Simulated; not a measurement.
# The network of 74SiO₂–21Na₂O–5TiO₂ (mol %) glass

A 74SiO₂–21Na₂O–5TiO₂ (mol %) glass at 2.48 g/cm³. The cell comes from a melt at 4000 K, run with the pair potential of Pedone and co-workers (2006) and cooled to 300 K at 8 K/ps. After that the atoms were relaxed with PBE in the fixed cell.

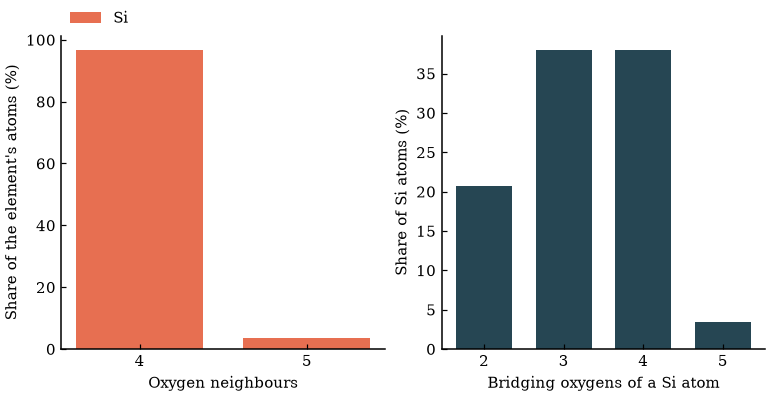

Of the 29 Si atoms 28 have four oxygen neighbours and 1 has five. Bonds to Na and Ti aren't counted here. An oxygen bridges where it is bound to two or more Si atoms: 47 of the 70 oxygens do, 23 hang on one such atom. On average a Si atom has 3.24 bridging oxygens. Neighbouring units (each a Si atom with its oxygens) share one corner each, never an edge.

Unless a measurement is named, the values are calculated.

The run (relaxation of atoms, PBE, Na16Ti2Si29O70, 117 atoms, k-mesh 1×1×1, cutoff 420 eV) took 5.7 min on 4 threads of Arm Neoverse V1, shared host.
